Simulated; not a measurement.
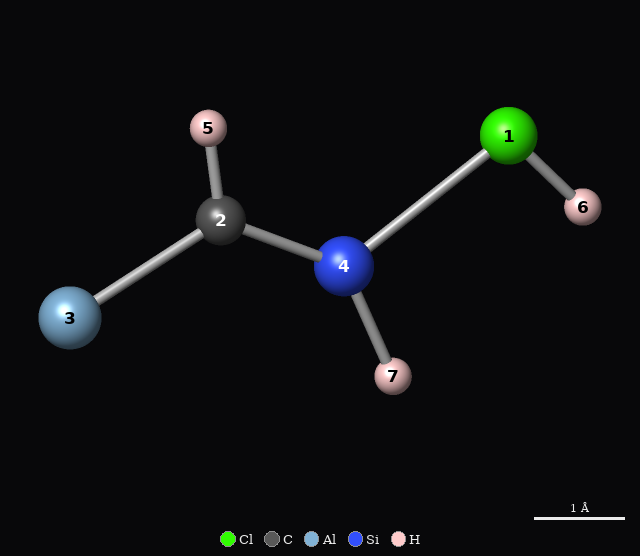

The atoms are numbered. Charge +1, singlet. The computed structure is the end point of a PBE0-D4/def2-TZVP optimisation. No frequency run is at hand to confirm it as a minimum.

Estimate the angles Si4–Cl1–H6, Al3–C2–Si4, Al3–C2–H5, Si4–C2–H5, Cl1–Si4–C2, Cl1–Si4–H7, C2–Si4–H7.

| angle | degrees |
| --- | --- |
| Si4–Cl1–H6 | 101.8 |
| Al3–C2–Si4 | 128.4 |
| Al3–C2–H5 | 108.8 |
| Si4–C2–H5 | 122.8 |
| Cl1–Si4–C2 | 122.5 |
| Cl1–Si4–H7 | 98.5 |
| C2–Si4–H7 | 138.9 |

Time and hardware: the PBE0-D4/def2-TZVP run behind this (7 atoms in its input) took 69 s of wall time on 2 threads of Arm Neoverse V2. The host was shared, and the program was a development build.
